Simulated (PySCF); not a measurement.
## Electronic structure of C$_{5}$H$_{9}$OPSi in real space

| atom | x (Å) | y (Å) | z (Å) |
| --- | --- | --- | --- |
| C | 3.4627 | -0.0140 | -0.3615 |
| C | 2.5671 | 0.3644 | 0.7924 |
| O | 2.9499 | 0.9030 | 1.8021 |
| C | 1.1879 | 0.0177 | 0.5652 |
| C | 0.0280 | -0.2870 | 0.4025 |
| Si | -1.7668 | -0.6417 | 0.0738 |
| C | -2.7615 | -0.2698 | 1.6491 |
| P | -2.5291 | 0.6630 | -1.6011 |
| H | 3.1362 | 0.5081 | -1.2597 |
| H | 3.3858 | -1.0838 | -0.5480 |
| H | 4.4922 | 0.2512 | -0.1343 |
| H | -1.8517 | -2.0472 | -0.3482 |
| H | -3.8204 | -0.4552 | 1.4903 |
| H | -2.6481 | 0.7683 | 1.9513 |
| H | -2.4314 | -0.8929 | 2.4743 |
| H | -1.4626 | 0.4023 | -2.4444 |
| H | -1.9453 | 1.8255 | -1.1272 |

Geometry: GFN2-xTB.

Computed with PBE0/pcSseg-1, SCF density, gas phase, non-relativistic in PySCF.

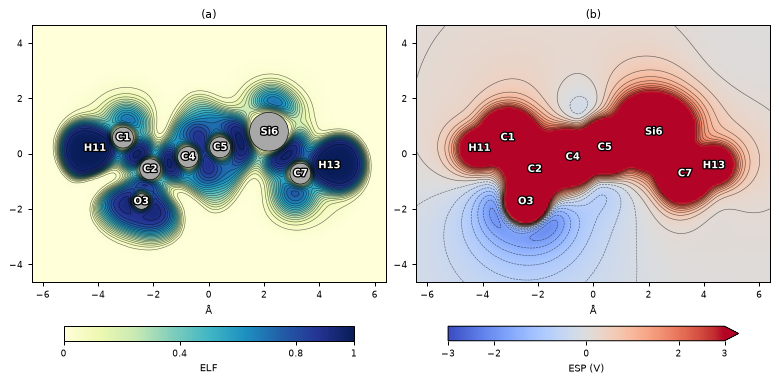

Figure 1. (a) ELF; (b) molecular electrostatic potential on the plane of atoms C1, C2 and O3. Grey discs cover the atomic cores in the ELF map.

Q: Interpret the plot.

A:
- Atoms in the plane: C, O, Si and H.
- C–O (1.21 Å): the ELF peaks at about 0.85 between the atoms; a multiple bond.
- C–C (1.21 Å): the ELF peaks at about 0.85 between the atoms; a short, multiple covalent bond.
- C–Si (1.86 Å): the ELF peaks at about 0.95 between the atoms, as expected for localised, covalent bonding.
- C–H (1.09 Å): the ELF climbs to about 1 towards the hydrogen, as it does in any bond to H; a covalent bond by its length.
- C–Si (1.90 Å): the ELF peaks at about 0.95 between the atoms (a covalent bond).
- The ELF also peaks beside O3, away from the bonds: lone-pair regions.
- In this plane, outside the dense part of the molecule, the potential is most negative (−2.1 V) near O3.

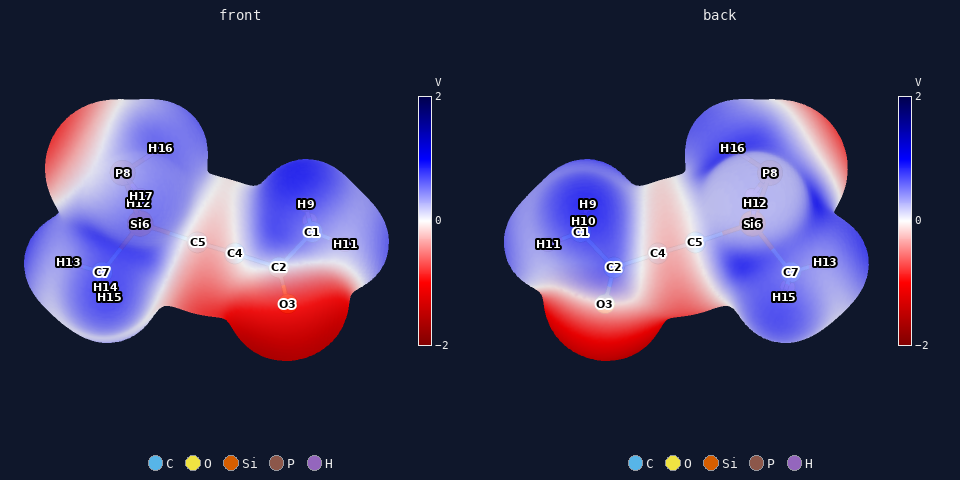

Figure 2. The electrostatic potential painted on the density surface at 0.001 e/bohr³, seen from the front and from behind; red is negative and blue positive.

Q: Which sites attract a positive test charge, and which a negative one?

A: A positive charge is drawn to the negative regions and a negative charge to the positive ones. The most negative region (about −1.5 V) lies over O3, the most positive (about +0.8 V) over Si6, H9 and H10. O3 is a likely acceptor of a hydrogen bond.

Q: How polar is the molecule by this calculation?

A: Its dipole moment is 2.26 D.

The PBE0/pcSseg-1 NMR shielding run behind this (17 atoms in its input) took 78 s of wall time on one thread of Arm Neoverse N1, with a peak memory of 0.91 GiB. The host was shared with other jobs, which can slow a run.
